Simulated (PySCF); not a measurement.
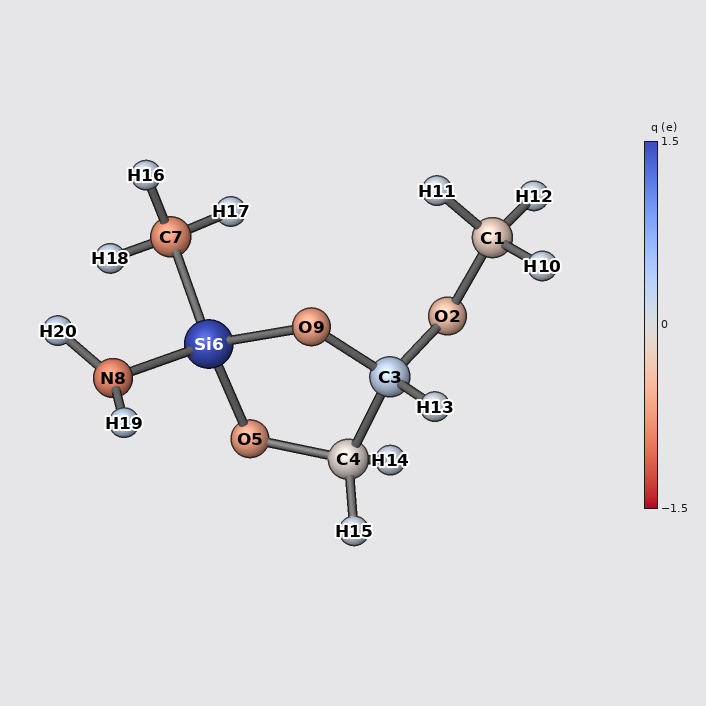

Atoms are coloured by their IAO charges. Computed geometry: GFN2-xTB optimisation. No frequency run is at hand to confirm it as a minimum. Properties computed with PBE0/pcSseg-1, gas phase (PySCF 2.14.0).

**Which atom carries the highest charge (most positive or least negative)?**

Si6 (1.49 e).

**And the lowest?**

N8 (−0.85 e).

List the IAO charges.

```csv
atom,value (e)
C1,−0.21
O2,−0.40
C3,0.25
C4,−0.07
O5,−0.65
Si6,1.49
C7,−0.76
N8,−0.85
O9,−0.65
H10,0.12
H11,0.14
H12,0.16
H13,0.12
H14,0.16
H15,0.13
H16,0.16
H17,0.17
H18,0.17
H19,0.27
H20,0.27
```

The geometry is semi-empirical. Around Si such bond lengths and angles can be off by a tenth of an ångström or more and by several degrees, and values that hang on the shape move with them.

Cost: the PBE0/pcSseg-1 NMR shielding run behind this (20 atoms in its input) took 46 s on one thread of Arm Neoverse V1, with a peak memory of 1 GiB. The host was shared with other jobs, which can slow a run.
